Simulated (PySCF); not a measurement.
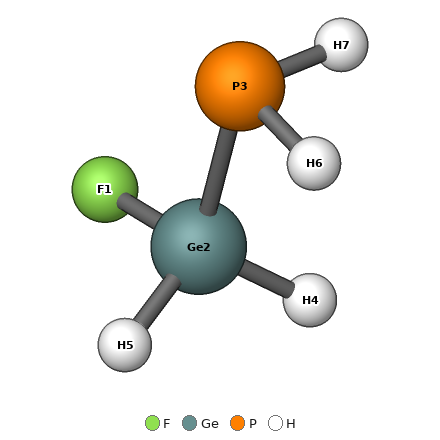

GePH₄F, SMILES [F][GeH2][PH2], singlet. Vertical core-electron binding energies by ΔSCF (B3LYP, pcX-2 on the ionised atom, pcseg-1 elsewhere, spin-free X2C; PySCF 2.14.0, at a PBE0-D3(BJ)/def2-SVP geometry (no frequency check)), gas phase, against the vacuum level. One atom of each kind was ionised; within a panel, areas follow the number of like atoms and 2j + 1 (2p levels are split by first-order spin-orbit coupling, an approximation), each panel is scaled alone, Gaussians of 0.6 eV full width. Only the regions named are shown.

### Predict the P 2p, F 1s and P 1s photoelectron lines.

```tsv
level	atoms	binding energy (eV)
P 2p1/2	P3	137.6
P 2p3/2	P3	136.7
F 1s	F1	690.9
P 1s	P3	2148.7
```

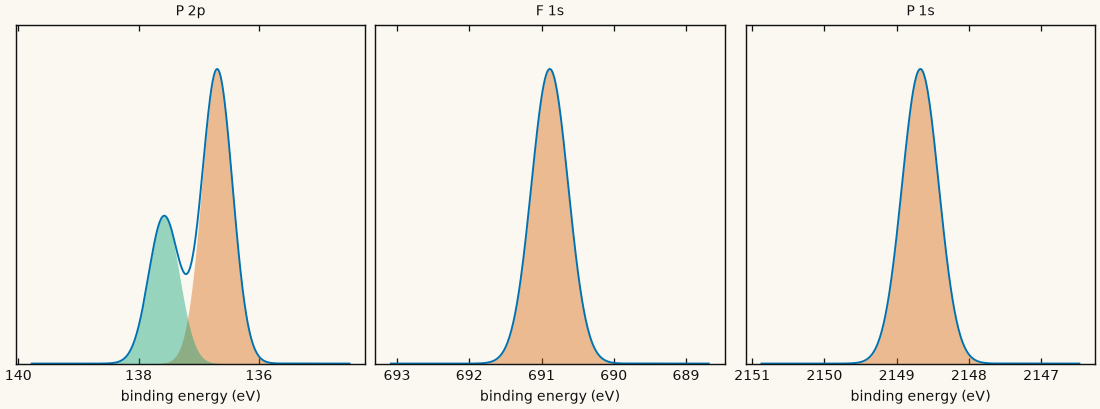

Time and hardware: the PySCF run behind this (7 atoms in its input) took 9.2 s (wall time) on one thread of Arm Neoverse V2, with a peak memory of 0.49 GiB. The host was shared with other jobs, which can slow a run.
